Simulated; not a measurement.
# ReSnCl3: what a guessed cell relaxes into, part 2 of 2

Aim: relax a trial structure of ReSnCl3 and see where it ends.

DFT PBE, scalar-relativistic, plane waves, PAW. The steps go on from the part before.

### Step 4. Final relaxation

The end of the coarse run is made exact in the group found at a tolerance of 0.06 Å and reduced to its primitive cell.

File input.yaml:

```yaml
crystal:
  lattice:
    - [4.860728102, 0.0, 0.0]
    - [0.0, 4.860728102, 0.0]
    - [0.0, 0.0, 4.860728102]
  atoms:
    - { symbol: Re, position: [0.0, 0.0, 0.0], spin: 1.4 }
    - { symbol: Sn, position: [0.5, 0.5, 0.5], spin: 0.31 }
    - { symbol: Cl, position: [0.5, 0.0, 0.0] }
    - { symbol: Cl, position: [0.0, 0.5, 0.0] }
    - { symbol: Cl, position: [0.0, 0.0, 0.5] }
basis:
  ecutwfc: 420
kpoints:
  mp_grid: { grid: [8, 8, 8] }
hamiltonian:
  xc: pbe
scf:
  occupations: { method: gaussian, width: 0.1 }
output:
  forces: true
  stress: true
  eigenvalues: true
  populations: true
  write_density: true
  write_potential: true
  elf: true
  volumetric_format: npy
magnetization:
  spin_polarized: true
relax:
  adjacent_minimum: "off"
  f_tol: 0.01
  max_steps: 80
  cell: { stress_tol: 0.05 }
```

Launch:

```bash
dft run input.yaml --threads 1 --pin off --max-ram 2048MiB --backend cpu --events-out ev --progress --plain --runs-dir out
```

The log of the run:

```text
Warning: RAYON_NUM_THREADS=1 ignored (pool sized by the plan → 1); use --threads N
Engine: dft, aarch64-unknown-linux-gnu
Pseudopotentials: kind: paw
Pseudopotential: Re, paw, valence charge 15, recommended cutoff 420 eV (normal), Re.paw
Pseudopotential: Sn, paw, valence charge 14, recommended cutoff 420 eV (normal), Sn.paw
Pseudopotential: Cl, paw, valence charge 7, recommended cutoff 420 eV (normal), Cl.paw
Functional definition: PBE
  parameter kappa = 0.804
  parameter beta = 0.06672455060314922
  exchange = pbe_x(kappa = kappa, mu = beta*pi^2/3)
  correlation = pbe_c(beta = beta)
Crystal: 5 atoms, lattice volume = 114.843 Å³
Basis set: ecut = 420 eV, 2205 PW (Γ), exchange–correlation on 72×72×72 points (8 copies of the dense FFT grid, shifted against one another)
Bands: 32, of which v1, the nominal top of the filled ones, is band 25 counted from 1 (24 counted from 0)
Symmetry: 48 space group operations
Space group: Pm-3m (ITA 221), of the structure as read, at distance tolerance 4.9e-5 Å
Magnetic group: BNS 221.92 (UNI 1594), of the structure as read, at distance tolerance 4.9e-5 Å
k-points: 35 of 512
Non-local potential: Re, projectors of the file, l = 0: 3, l = 1: 2, l = 2: 2, l = 3: 1
Non-local potential: Sn, projectors of the file, l = 0: 2, l = 1: 2, l = 2: 2, l = 3: 2
Non-local potential: Cl, projectors of the file, l = 0: 2, l = 1: 2, l = 2: 2
PAW form: soft (Blöchl's): semilocal exchange-correlation on the pseudo side does not see the compensation charge
PAW one-centre angular grid: Re, 590 points (default); XC on 64 Gauss nodes
PAW one-centre angular grid: Sn, 590 points (default); XC on 64 Gauss nodes
PAW one-centre angular grid: Cl, 110 points (default); XC on 64 Gauss nodes
Initial density: superposition of atomic densities (chi_scale 0.1, normalization cell, long waves kept (reshape's long-wave potential 0.01 eV rms))
Starting moments: Σ|m| = 1.71 μB on 2 of 5 sites
Initial wavefunctions: pseudopotential atomic-orbital guess
Functional: x = pbe(κ = 0.804, μ = 0.2195149727645171), c = pbe(β = 0.06672455060314922)
SCF iter   1: F=—  HF=-20129.142958 eV  |F-HF|=—  |Δ(HF+E_count)|=         —  Δρ=3.25e-2 (↑3.25e-2 ↓2.90e-2)  dr2=6.76e0  dr2_m=1.30e-2  M=1.673 μB ∫|m|=1.692 μB  β_m=0.30  ethr=3.10e-3  ⟨swp⟩=6.8  Hψ=9597  notcnv=0
Mixer restart at iter 1: flushing history
preconditioner: auto → Kerker (q_TF=auto, 2.375 Å⁻¹)  [metal: Δε(μ)=0.012 eV  Ē_g=8.901 eV  σ=0.100 eV  W_gap=0.07  n_scr=26 (ndim 8)  ℏωp=19.6 eV  f_vac=0.000  D(μ)=8.36/eV (n_scr^D=80)]
spin=Collinear: Kerker preconditioning applied to the charge; magnetization (m = ρ↑ − ρ↓) channel mixes plain (no charge-response kernel on spin).
SCF iter   2: F=—  HF=-20129.302304 eV  |F-HF|=—  |Δ(HF+E_count)|=   1.59e-1  Δρ=2.15e-2 (↑2.15e-2 ↓1.97e-2)  dr2=3.16e0  dr2_m=4.43e-3  M=1.647 μB ∫|m|=1.669 μB  β_m=0.59  ethr=3.10e-3  ⟨swp⟩=2.2  Hψ=3756  notcnv=0  defer=88
SCF iter   3: F=—  HF=-20129.110152 eV  |F-HF|=—  |Δ(HF+E_count)|=   1.92e-1  Δρ=4.74e-3 (↑4.74e-3 ↓3.94e-3)  dr2=1.16e-1  dr2_m=5.52e-4  M=1.602 μB ∫|m|=1.635 μB  β_m=0.79  ethr=3.10e-3  ⟨swp⟩=3.0  Hψ=4809  notcnv=0  defer=93
SCF iter   4: F=—  HF=-20129.183456 eV  |F-HF|=—  |Δ(HF+E_count)|=         —  Δρ=4.00e-3 (↑2.03e-3 ↓4.00e-3)  dr2=2.39e-2  dr2_m=7.73e-3  M=1.776 μB ∫|m|=1.808 μB  β_m=0.79  ethr=2.31e-4  ⟨swp⟩=2.1  Hψ=4808  notcnv=0  defer=93
Mixer restart at iter 4: flushing history
SCF iter   5: F=—  HF=-20129.192361 eV  |F-HF|=—  |Δ(HF+E_count)|=   8.90e-3  Δρ=2.20e-3 (↑1.32e-3 ↓2.20e-3)  dr2=1.03e-2  dr2_m=2.71e-3  M=1.825 μB ∫|m|=1.862 μB  β_m=0.90  ethr=4.79e-5  ⟨swp⟩=2.0  Hψ=2952  notcnv=0  defer=95
SCF iter   6: F=—  HF=-20129.189016 eV  |F-HF|=—  |Δ(HF+E_count)|=   3.34e-3  Δρ=8.61e-4 (↑8.61e-4 ↓3.30e-4)  dr2=2.57e-3  dr2_m=1.50e-4  M=1.857 μB ∫|m|=1.904 μB  β_m=0.95  ethr=2.05e-5  ⟨swp⟩=2.2  Hψ=3384  notcnv=0  defer=96
SCF iter   7: F=—  HF=-20129.191254 eV  |F-HF|=—  |Δ(HF+E_count)|=   2.24e-3  Δρ=4.54e-4 (↑4.54e-4 ↓1.76e-4)  dr2=1.03e-3  dr2_m=5.63e-5  M=1.837 μB ∫|m|=1.887 μB  β_m=0.97  ethr=5.14e-6  ⟨swp⟩=2.6  Hψ=3802  notcnv=0  defer=93
SCF iter   8: F=—  HF=-20129.191373 eV  |F-HF|=—  |Δ(HF+E_count)|=   1.20e-4  Δρ=2.56e-4 (↑2.38e-4 ↓2.56e-4)  dr2=4.44e-5  dr2_m=5.26e-5  M=1.822 μB ∫|m|=1.877 μB  β_m=0.97  ethr=2.05e-6  ⟨swp⟩=2.0  Hψ=3000  notcnv=0  defer=93
SCF iter   9: F=—  HF=-20129.191627 eV  |F-HF|=—  |Δ(HF+E_count)|=   2.54e-4  Δρ=2.08e-4 (↑1.91e-4 ↓2.08e-4)  dr2=6.67e-6  dr2_m=3.90e-5  M=1.812 μB ∫|m|=1.875 μB  β_m=0.99  ethr=8.89e-8  ⟨swp⟩=2.0  Hψ=3877  notcnv=0  defer=93
SCF iter  10: F=—  HF=-20129.191805 eV  |F-HF|=—  |Δ(HF+E_count)|=   1.78e-4  Δρ=1.71e-4 (↑1.71e-4 ↓1.66e-4)  dr2=4.12e-6  dr2_m=2.82e-5  M=1.798 μB ∫|m|=1.892 μB  β_m=0.56  ethr=1.33e-8  ⟨swp⟩=2.9  Hψ=4283  notcnv=0  defer=93
SCF iter  11: F=—  HF=-20129.192036 eV  |F-HF|=—  |Δ(HF+E_count)|=   2.32e-4  Δρ=1.42e-4 (↑1.31e-4 ↓1.42e-4)  dr2=2.67e-6  dr2_m=1.90e-5  M=1.775 μB ∫|m|=1.938 μB  β_m=0.16  ethr=8.24e-9  ⟨swp⟩=3.0  Hψ=4902  notcnv=0  defer=94
SCF iter  12: F=—  HF=-20129.192183 eV  |F-HF|=—  |Δ(HF+E_count)|=   1.46e-4  Δρ=1.26e-4 (↑1.18e-4 ↓1.26e-4)  dr2=2.06e-6  dr2_m=1.39e-5  M=1.759 μB ∫|m|=1.976 μB  β_m=0.58  ethr=5.35e-9  ⟨swp⟩=3.1  Hψ=4890  notcnv=0  defer=93
SCF iter  13: F=—  HF=-20129.192566 eV  |F-HF|=—  |Δ(HF+E_count)|=   3.84e-4  Δρ=1.23e-4 (↑1.00e-4 ↓1.23e-4)  dr2=1.11e-5  dr2_m=9.97e-6  M=1.703 μB ∫|m|=2.150 μB  β_m=0.61  ethr=4.13e-9  ⟨swp⟩=4.1  Hψ=6366  notcnv=0  defer=93
SCF iter  14: F=—  HF=-20129.192539 eV  |F-HF|=—  |Δ(HF+E_count)|=   2.74e-5  Δρ=1.96e-4 (↑1.80e-4 ↓1.96e-4)  dr2=2.49e-5  dr2_m=2.97e-5  M=1.690 μB ∫|m|=2.246 μB  β_m=0.80  ethr=4.13e-9  ⟨swp⟩=3.1  Hψ=5624  notcnv=0  defer=94  recentre
SCF iter  15: F=-20129.192587 eV  HF=-20129.192576 eV  |F-HF|=1.14e-5  |Δ(HF+E_count)|=   3.67e-5  Δρ=1.15e-4 (↑7.21e-5 ↓1.15e-4)  dr2=1.64e-5  dr2_m=3.96e-6  M=1.730 μB ∫|m|=2.181 μB  β_m=0.24  ethr=4.13e-9  ⟨swp⟩=3.1  Hψ=5571  notcnv=0  defer=91
SCF iter  16: F=-20129.192562 eV  HF=-20129.192556 eV  |F-HF|=5.81e-6  |Δ(HF+E_count)|=   1.97e-5  Δρ=1.84e-4 (↑1.62e-4 ↓1.84e-4)  dr2=2.74e-5  dr2_m=2.31e-5  M=1.702 μB ∫|m|=2.254 μB  β_m=0.81  ethr=4.13e-9  ⟨swp⟩=3.0  Hψ=5571  notcnv=0  defer=92  recentre
SCF iter  17: F=-20129.192596 eV  HF=-20129.192602 eV  |F-HF|=5.77e-6  |Δ(HF+E_count)|=   4.59e-5  Δρ=1.15e-4 (↑7.90e-5 ↓1.15e-4)  dr2=1.15e-5  dr2_m=7.79e-6  M=1.741 μB ∫|m|=2.193 μB  β_m=0.90  ethr=4.13e-9  ⟨swp⟩=3.0  Hψ=5532  notcnv=0  defer=90
SCF iter  18: F=-20129.192602 eV  HF=-20129.192601 eV  |F-HF|=1.01e-6  |Δ(HF+E_count)|=   7.63e-7  Δρ=8.84e-5 (↑8.63e-5 ↓8.84e-5)  dr2=2.81e-6  dr2_m=6.99e-6  M=1.768 μB ∫|m|=2.203 μB  β_m=0.19  ethr=4.13e-9  ⟨swp⟩=2.7  Hψ=4579  notcnv=0  defer=90
SCF iter  19: F=-20129.192615 eV  HF=-20129.192612 eV  |F-HF|=2.72e-6  |Δ(HF+E_count)|=   1.10e-5  Δρ=7.97e-5 (↑7.97e-5 ↓7.40e-5)  dr2=2.29e-6  dr2_m=4.59e-6  M=1.781 μB ∫|m|=2.220 μB  β_m=0.98  ethr=4.13e-9  ⟨swp⟩=2.6  Hψ=4112  notcnv=0  defer=90
SCF iter  20: F=-20129.192652 eV  HF=-20129.192651 eV  |F-HF|=1.34e-6  |Δ(HF+E_count)|=   3.87e-5  Δρ=7.87e-5 (↑7.87e-5 ↓7.78e-5)  dr2=1.44e-6  dr2_m=5.39e-6  M=1.806 μB ∫|m|=2.267 μB  β_m=0.11  ethr=4.13e-9  ⟨swp⟩=3.0  Hψ=4927  notcnv=0  defer=90
SCF iter  21: F=-20129.192672 eV  HF=-20129.192670 eV  |F-HF|=2.52e-6  |Δ(HF+E_count)|=   1.90e-5  Δρ=7.65e-5 (↑4.82e-5 ↓7.65e-5)  dr2=2.69e-6  dr2_m=3.69e-6  M=1.835 μB ∫|m|=2.302 μB  β_m=0.45  ethr=2.88e-9  ⟨swp⟩=3.0  Hψ=4931  notcnv=0  defer=90
SCF iter  22: F=-20129.192678 eV  HF=-20129.192682 eV  |F-HF|=4.28e-6  |Δ(HF+E_count)|=   1.20e-5  Δρ=2.24e-4 (↑2.24e-4 ↓2.02e-4)  dr2=6.79e-6  dr2_m=4.27e-5  M=1.928 μB ∫|m|=2.451 μB  β_m=0.69  ethr=2.88e-9  ⟨swp⟩=4.0  Hψ=6432  notcnv=0  defer=92  recentre
SCF iter  23: F=-20129.192697 eV  HF=-20129.192697 eV  |F-HF|=1.18e-7  |Δ(HF+E_count)|=   1.47e-5  Δρ=7.14e-5 (↑5.87e-5 ↓7.14e-5)  dr2=1.18e-6  dr2_m=3.95e-6  M=1.835 μB ∫|m|=2.330 μB  β_m=0.65  ethr=2.88e-9  ⟨swp⟩=3.9  Hψ=6325  notcnv=0  defer=90
SCF iter  24: F=-20129.192720 eV  HF=-20129.192720 eV  |F-HF|=9.13e-8  |Δ(HF+E_count)|=   2.33e-5  Δρ=3.08e-5 (↑2.95e-5 ↓3.08e-5)  dr2=1.51e-7  dr2_m=8.47e-7  M=1.856 μB ∫|m|=2.384 μB  β_m=0.82  ethr=2.36e-9  ⟨swp⟩=3.1  Hψ=5086  notcnv=0  defer=92
SCF iter  25: F=-20129.192722 eV  HF=-20129.192722 eV  |F-HF|=5.64e-10  |Δ(HF+E_count)|=   2.09e-6  Δρ=5.00e-6 (↑4.01e-6 ↓5.00e-6)  dr2=1.01e-8  dr2_m=1.80e-8  M=1.867 μB ∫|m|=2.402 μB  β_m=0.91  ethr=3.01e-10  ⟨swp⟩=3.1  Hψ=5072  notcnv=0  defer=92
SCF iter  26: F=-20129.192722 eV  HF=-20129.192722 eV  |F-HF|=6.11e-10  |Δ(HF+E_count)|=   1.71e-8  Δρ=1.49e-6 (↑1.49e-6 ↓8.04e-7)  dr2=2.52e-9  dr2_m=1.24e-9  M=1.867 μB ∫|m|=2.403 μB  ethr=2.01e-11  ⟨swp⟩=10.7  Hψ=14317  notcnv=0
at 1 of the mixer's solves, the last at iteration 14, it left a direction of its history that read negative out of its fit and stepped the other way along it
SCF 1 converged in 26 iterations: F = -20129.192722 eV  dr2 = 2.52e-9
relax step   1: F+E_penalty+E_count = -20129.19272198 eV  Δ(F+E_penalty+E_count) = +0.000e0 eV  max|allowed force component| = 8.309e-30 eV/Å  Δτ_max = 0.0000 Å  P = +0.712 GPa  Ω = 114.843 Å³  (26 SCF iters, dr2 threshold 1.00e-7 eV, accepted)
[... 21 lines left out ...]
relax step   2: F+E_penalty+E_count = -20129.19770743 eV  Δ(F+E_penalty+E_count) = -4.985e-3 eV  max|allowed force component| = 2.915e-29 eV/Å  Δτ_max = 0.0000 Å  P = +0.550 GPa  Ω = 116.020 Å³  energy of the carried Pulay correction = -1.753e-4 eV  (10 SCF iters, dr2 threshold 5.00e-7 eV, accepted)
[... 16 lines left out ...]
relax step   3: F+E_penalty+E_count = -20129.19078228 eV  Δ(F+E_penalty+E_count) = +6.925e-3 eV  max|allowed force component| = 1.672e-29 eV/Å  Δτ_max = 0.0000 Å  P = -1.017 GPa  Ω = 120.218 Å³  energy of the carried Pulay correction = -7.859e-4 eV  (9 SCF iters, dr2 threshold 5.00e-7 eV, rejected (line search))
[... 21 lines left out ...]
relax step   4: F+E_penalty+E_count = -20129.20005324 eV  Δ(F+E_penalty+E_count) = -2.346e-3 eV  max|allowed force component| = 7.797e-30 eV/Å  Δτ_max = 0.0000 Å  P = +0.008 GPa  Ω = 117.460 Å³  energy of the carried Pulay correction = -3.873e-4 eV  (14 SCF iters, accepted)
[... 15 lines left out ...]
relax step   5: F+E_penalty+E_count = -20129.20044851 eV  Δ(F+E_penalty+E_count) = -3.953e-4 eV  max|allowed force component| = 8.704e-30 eV/Å  Δτ_max = 0.0000 Å  P = +0.008 GPa  Ω = 117.460 Å³  stress off target by 8.32e-3 GPa  SCF on the basis re-selected at this cell (its energy is not comparable with the rows above)  (8 SCF iters)
basis re-selected at this cell: Δ(F+E_penalty+E_count) = -3.953e-4 eV, ΔP = +0.000 GPa vs the last step (what re-selecting the basis moved, of the pressure what is left beyond the Pulay correction that the steps carried, after the strain that the cell walked since its last selection, with what the two solves' SCF thresholds leave and, on support functions, any second-order correction that the steps lacked; it is no measure of the basis error at this ecutwfc). This SCF's stress stands 8.32e-3 GPa from its target on what of the cell is left free (relax.cell.stress_tol is 5.00e-2 GPa) and its largest allowed force component is 8.70e-30 eV/Å (relax.f_tol is 1.00e-2 eV/Å): within both
SCF converged after 8 iterations
Magnetization: 2.0656 μB (26.0328 up, 23.9672 down)
Absolute magnetization: 2.8053 μB (∫|ρ↑−ρ↓|, with the PAW one-centre terms)
Spin contamination: 0.3517 ħ² per cell (⟨S²⟩ above its minimum at these occupations)
Per-site moments (μB) at R_I (Å): [(1.6164599640452793, 1.0100845862249463), (-0.20974786492556258, 1.4284753209833354), (0.061742310372516075, 1.0100845862249463), (0.06174231037251623, 1.0100845862249463), (0.06174231037251653, 1.0100845862249463)]
Free energy (F): -20129.200449 eV
Harris-Foulkes:  -20129.200449 eV  (|F-HF|=0.00e0)
Internal energy: -20129.179194 eV  (E = F + TS)
E sigma→0 (E₀):  -20129.189821 eV
Entropy (-TS):   -0.021255 eV (-4.251 meV/atom)
Fermi energy:    9.105087 eV
--- Per-component energies (eV) ---
  E_band       = -413.494494
  E_kinetic    = 1207.250974
  E_local      = -3237.187318  (includes V_loc(G=0)·N_el)
  E_nonlocal   = 106.554349
  E_hartree    = 1376.708042
  E_xc         = -1103.967790
  E_vxc        = -760.918536  (∫ρ·V_xc dr)
  E_paw        = -14769.939712  (= ΣΔE_a)
  E_vpaw       = -482.610255  (= ΣTr[D̂ρ^β])
  E_aug_tail   = 0.000196  (compensation charges beyond the density's cutoff)
  E_ewald      = -3708.597934
  E_smearing   = -0.021255  (= −TS)
  E_closure    = -0.000000  (closes the sum)
  Σ components = -20129.200449   (vs F -20129.200449, Δ=0.00e0)
--- Forces (eV/Å), atoms counted from 1 ---
  atom   1  Re     0.00000000     0.00000000    -0.00000000
  atom   2  Sn    -0.00000000    -0.00000000     0.00000000
  atom   3  Cl    -0.00000000    -0.00000000     0.00000000
  atom   4  Cl     0.00000000     0.00000000    -0.00000000
  atom   5  Cl    -0.00000000     0.00000000    -0.00000000
  max |Σ_I F_I| component: 9.07e-30 eV/Å
--- Stress (GPa, compression-positive) ---
        0.008324      -0.000000       0.000000
       -0.000000       0.008324       0.000000
        0.000000       0.000000       0.008324
  P = ⅓ Tr σ = 0.0083 GPa (0.083 kbar)
--- Band table (eV; the first three rows and the last of 70) ---
  k-point 0 ↑: bands = ["-71.4868", "-33.6164", "-33.6164", "-33.6164", "-13.7629", "-13.7629", "-13.7591", "-13.7591", "-13.7591", "-8.8168", "-7.9540", "-7.9540", "1.8828", "2.3213", "2.3213", "2.3213", "4.4218", "4.4218", "4.4218", "4.5829", "4.5829", "4.5829", "6.6314", "6.6314", "6.6314", "7.9920", "7.9920", "9.9097", "10.7907", "10.7907", "10.7907", "13.0560"]
[... 3 lines left out ...]
--- Relaxed structure (4 steps of the walk, 3 accepted, 1 SCFs on fresh bases) ---
  F+E_penalty+E_count = -20129.20044851 eV   max|allowed force component| = 8.704e-30 eV/Å   (the final SCF, on the basis selected at the relaxed cell)
  cell:  # Å, volume = 117.4604 Å³
    - [4.89737981199974, -8.827178911774831e-35, -1.925929944387236e-34]
    - [-8.827178911774831e-35, 4.89737981199974, 0.0]
    - [6.419766481290785e-35, 0.0, 4.89737981199974]
  atoms:
    - { symbol: Re, position: [2.868485962066162e-36, -7.119623431385116e-37, -3.508220241630361e-37] }
    - { symbol: Sn, position: [0.5, 0.5, 0.5] }
    - { symbol: Cl, position: [0.5, -2.4763907587921737e-37, -1.444561275989289e-37] }
    - { symbol: Cl, position: [3.4875836517810066e-36, 0.5, -2.4763907588323483e-37] }
    - { symbol: Cl, position: [2.5589371172537844e-36, -7.63553817279726e-37, 0.5] }
--- Löwdin populations: 5 sites ---
  site symbol       q [e]    m [muB]
     0     Re     14.4963     2.1783
     1     Sn     13.6317    -0.3595
     2     Cl      7.1995     0.0673
     3     Cl      7.1995     0.0673
     4     Cl      7.1995     0.0673
  spilling = 0.005467 (of n_electrons = 50.000000)
```

Wall time 2.5 min (1 thread of Arm Neoverse V1, shared host); peak memory 0.54 GiB.

Step by step:

```
step  energy from step 1 (eV/cell)  largest force component (eV/Å)  pressure (GPa)  volume (Å³)
   1                        0.0000                          0.0000            0.71       114.84
   2                       -0.0050                          0.0000            0.55       116.02
   3                        0.0019                          0.0000           -1.02       120.22
   4                       -0.0073                          0.0000            0.01       117.46
   5                       -0.0077                          0.0000            0.01       117.46
```

Step 1 is the start. Step 5 repeats the geometry before it on a plane-wave basis chosen anew for that cell, so its energy need not be comparable with the rows above. Step 3 was tried and not accepted.

|  | before | after | change |
| --- | --- | --- | --- |
| a (Å) | 4.861 | 4.897 | +0.8 % |
| b (Å) | 4.861 | 4.897 | +0.8 % |
| c (Å) | 4.861 | 4.897 | +0.8 % |
| volume (Å³/atom) | 22.97 | 23.49 | +2.3 % |
| shortest distance (Å) | 2.430 | 2.449 | +0.8 % |
| space group (0.01 Å) | Pm-3m | Pm-3m | same |

The run keeps the 48 symmetry operations of the start, so it could not have lowered the symmetry.

Per atom:

| atom | moment in the atom's sphere (μB) | Löwdin electrons |
| --- | --- | --- |
| Re1 | 1.62 | 14.50 |
| Sn2 | -0.21 | 13.63 |
| Cl3 | 0.06 | 7.20 |
| Cl4 | 0.06 | 7.20 |
| Cl5 | 0.06 | 7.20 |

The Löwdin counts miss 0.27 of the 50 electrons, which the atomic orbitals do not span, so they are no charges.

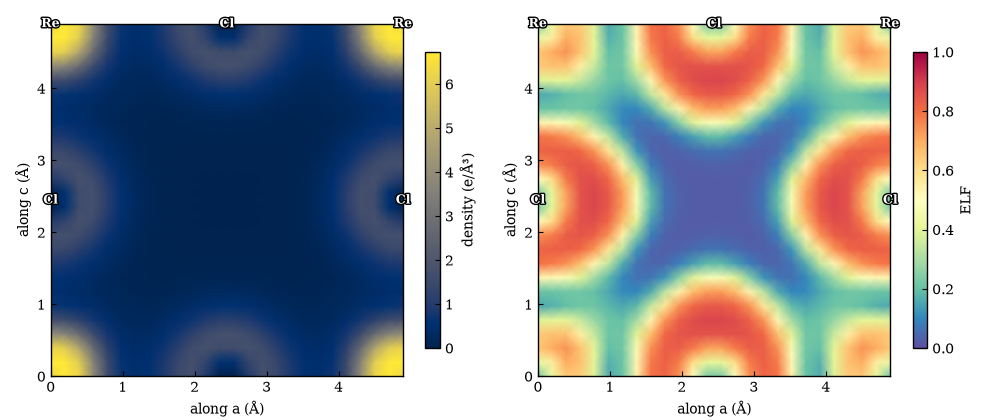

Density (left) and ELF (right) in a lattice plane of the grid's cell (edges 4.90 and 4.90 Å, at 1.000 of the third edge), which holds Re and Cl. Only atoms in the plane are labelled. Both are smooth fields of the valence electrons: close to the nuclei they are not physical.

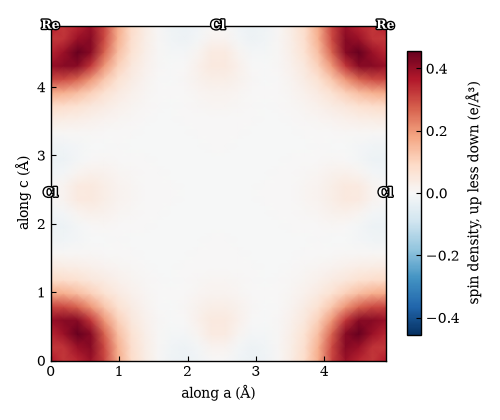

Spin density in a lattice plane of the grid's cell (edges 4.90 and 4.90 Å, at 1.000 of the third edge), which holds Re and Cl.

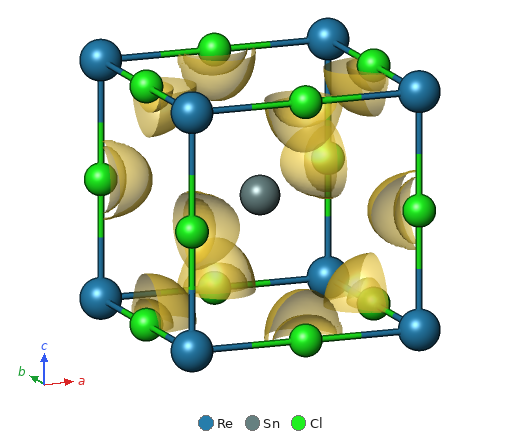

Surface of ELF = 0.82, drawn in one cell.

Outside the cores ELF peaks at 0.88 beside Cl, off the lines to its neighbours, 0.8 Å from Cl; 0.88 in the shell around Cl, 0.8 Å from Cl.

### Step 5. A further run, with the input changed

File input.yaml:

```yaml
crystal:
  lattice:
    - [4.897379812, 0.0, 0.0]
    - [0.0, 4.897379812, 0.0]
    - [0.0, 0.0, 4.897379812]
  atoms:
    - { symbol: Re, position: [0.0, 0.0, 0.0], spin: 1.4 }
    - { symbol: Sn, position: [0.5, 0.5, 0.5], spin: 0.31 }
    - { symbol: Cl, position: [0.5, 0.0, 0.0] }
    - { symbol: Cl, position: [0.0, 0.5, 0.0] }
    - { symbol: Cl, position: [0.0, 0.0, 0.5] }
basis:
  ecutwfc: 420
kpoints:
  mp_grid: { grid: [8, 8, 8] }
hamiltonian:
  xc: lda+u
scf:
  occupations: { method: gaussian, width: 0.1 }
  max_iter: 60
output:
  forces: true
  eigenvalues: true
  stress: true
magnetization:
  spin_polarized: true
```

Launch:

```bash
dft run input.yaml --threads 1 --pin off --max-ram 2048MiB --backend cpu --events-out ev --progress --plain --runs-dir out
```

The log of the run:

```text
Error: YAML parse error: error: line 17 column 7: hamiltonian.xc: unknown variant `lda+u`, expected one of `lda`, `lda-pw`, `pw92`, `pbe`, `pbesol`, `rpbe`, `revpbe`, `blyp`, `pbe0`, `revpbe0`, `b3lyp`, `b3lyp5`, `hse06`, `wpbeh`, `hiss`, `lc_wpbe`, `cam_b3lyp`, `hf`, `r2scan`, `r2scanh`, `r2scan0`, `r2scan50`
  --> <input>:17:7
   |
15 |   mp_grid: { grid: [8, 8, 8] }
16 | hamiltonian:
17 |   xc: lda+u
   |       ^ hamiltonian.xc: unknown variant `lda+u`, expected one of `lda`, `lda-pw`, `pw92`, `pbe`, `pbesol`, `rpbe`, `revpbe`, `blyp`, `pbe0`, `revpbe0`, `b3lyp`, `b3lyp5`, `hse06`, `wpbeh`, `hiss`, `lc_wpbe`, `cam_b3lyp`, `hf`, `r2scan`, `r2scanh`, `r2scan0`, `r2scan50`
18 | scf:
19 |   occupations: { method: gaussian, width: 0.1 }
   |
```

It took 0.02 s on 1 thread of Arm Neoverse V1, shared host; peak memory 0.021 GiB.

### Step 6. Reading the log

The run ended at the input check. Its message: «line 17 column 7: hamiltonian.xc: unknown variant `lda+u`, expected one of `lda`, `lda-pw`, `pw92`, `pbe`, `pbesol`, `rpbe`, `revpbe`, `blyp`, ...»

The suspect setting: hamiltonian.xc is lda+u. The method's name matches nothing in the program's list.

Fix: set hamiltonian.xc to pbe. Any name on the list would pass the check; a listed functional of a like name need not be the same functional.

### Step 7. Outcome

This closing draws on all 2 parts. Changes of volume or cell count from the first structure of part 1.

| quantity | value |
| --- | --- |
| symmetry at the end (tolerance 0.05 Å) | space group Pm-3m (No. 221) |
| conventional cell | a = 4.897 Å, b = 4.897 Å, c = 4.897 Å, α = 90.00°, β = 90.00°, γ = 90.00° |
| volume | 23.49 Å³/atom |
| energy over the elements (uncorrected; H, N, O, F and Cl as molecules), grey Sn | +0.29 eV/atom |
| gap on the mesh | none (metal) |
| total moment | 2.07 μB/cell |

What this shows: The space group Pm-3m (No. 221) is kept, and the volume per atom grows by 9.3 % from the first guess. The formation energy is positive, so the separate elements lie lower. No finished test with a distortion of lower symmetry is shown, so the end may be a saddle point. The runs treat Re without spin-orbit coupling. Other magnetic orders were not searched.
